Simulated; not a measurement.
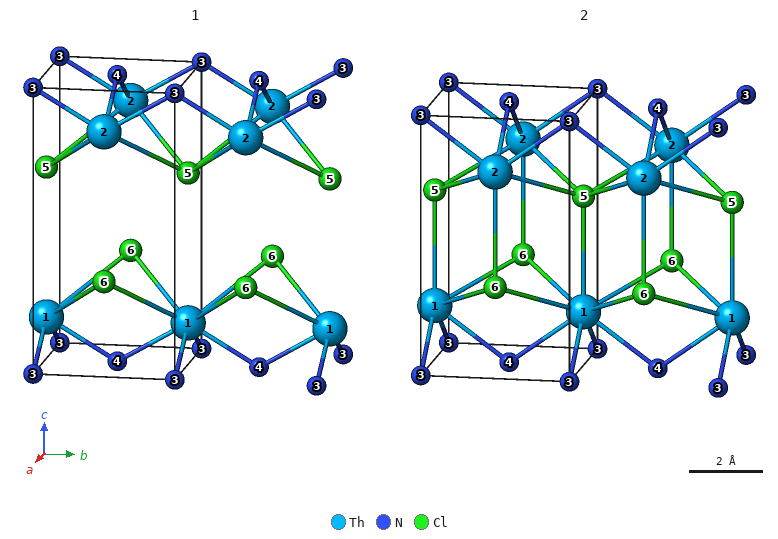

Two geometries of crystalline ThNCl (built on the PbFCl type) (coarse preliminary run), drawn at one scale. One is the start of a relaxation, the other its converged end. Style: ball-and-stick. Shown: the cell of the calculation, repeated 1 × 2 × 1 with one cell outlined, slightly off an axis.

Method: DFT PBEsol, scalar-relativistic, plane waves, PAW. Settings: plane-wave cutoff 420 eV; k-point mesh 4 × 4 × 4; occupations gaussian; smearing width 0.05 eV; no spin polarisation; cell relaxed at fixed volume; force threshold 0.04 eV/Å; at most 40 steps.

Q: Which geometry has the lower energy?

A: Structure 1 is the relaxed one. The largest moves relative to the cell, 0.50 Å, are those of Th1 and Th2. Th1 goes along −c. Largest moves by element: Th 0.50 Å, Cl 0.15 Å. N stays in place. The drawn cell changes at constant volume: a = b 4.197 → 4.000 Å (−4.7 %), c 7.399 → 8.145 Å (+10.1 %). Some distances before and after: Th1–Cl5 3.284 → 4.262 Å, Th1–N3 2.593 → 2.320 Å, Th1–Cl5 (another image) 4.115 → 3.883 Å, Th1–Cl6 3.154 → 3.217 Å. Bond angles that change, for instance: Th2–Cl5–Th2 140.4° → 123.1°, Th1–N3–Th1 108.1° → 119.1°, Th2–Cl5–Th2 83.4° → 76.9°. The space group stays P4/nmm (No. 129). Over 7 accepted moves (8 points after the start) the energy falls by 608 meV per atom. Largest force component: 7.2 eV/Å at the start, 0.00045 eV/Å at the end. The pressure goes from −19.27 to −2.09 GPa. At 1 point the geometry stayed and the basis and grid were re-selected for the new cell (energy shift of 2.5 meV per atom at most each time). The run took roughly 80 core-seconds on a shared host.
